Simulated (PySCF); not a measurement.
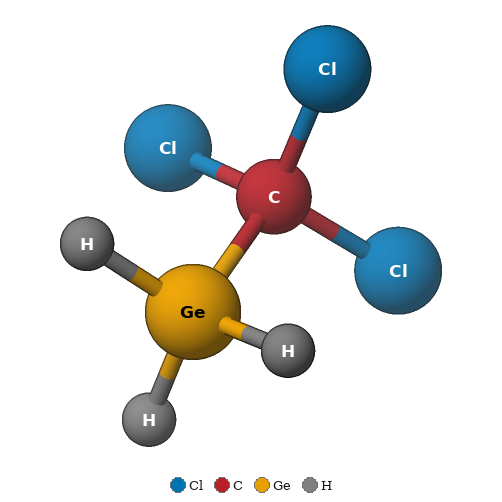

Computed geometry: PBE0-D3(BJ)/def2-SVP optimisation. No frequency run is at hand to confirm it as a minimum. Properties computed with PBE0-D3(BJ)/def2-SVP, gas phase (PySCF 2.14.0).

**What are the rotational constants?**

1.669, 1.112, 1.112 GHz.

Run time: the PBE0-D3(BJ)/def2-SVP geometry optimisation behind this (8 atoms in its input) needed 18 s (wall time) on one thread of AMD EPYC 9R14, with a peak memory of 0.51 GiB. The host was shared with other jobs.
